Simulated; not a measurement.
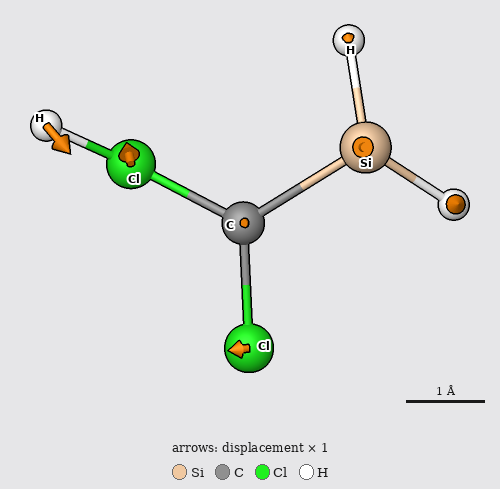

A relaxation of CH₃Cl₂Si (charge +1). The starting structure is drawn; orange arrows show the displacements, at their true length. The two geometries are superimposed by the best rigid fit.

A ball-and-stick model, seen at a tilt.



Computed with an electronic-structure code, RKS PBE-D4/def2-SVP. (force threshold 0.03 eV/Å; at most 250 steps)

Question: Describe the change and its energy.

Answer: The largest move after the best rigid fit is that of an H atom, 0.56 Å. Largest moves by element: H 0.56 Å, Si 0.43 Å, Cl 0.41 Å, C 0.10 Å. Near-neighbour distances that change, for instance: C–Cl 1.640 → 1.909 Å, C–Si 1.946 → 1.755 Å, C–Cl 1.640 → 1.679 Å, H–Si 1.474 → 1.486 Å. Among the angles between lasting bonds that change: C–Cl–H 149.0° → 102.2°, C–Si–H 104.5° → 117.7°, Si–C–Cl 120.7° → 133.2°. Among other motions, groups turn about C–Cl by about 30°. The energy falls by 44.5 kcal/mol in 9 accepted moves (10 points after the start). Largest force component: 6 eV/Å at the start, 0.0056 eV/Å at the end. The line search rejected the trial step at point 7 of the run, counted from 0.

Timing: a run of the calculation behind this (7 atoms in its input) took 16 s of wall time on 2 threads of Arm Neoverse V2. Command: `dft run in.yaml --threads 2 --pin off --events-out ev --progress --plain --max-ram 4352MiB`. The host was shared, so the time is rough. The program was a development build.
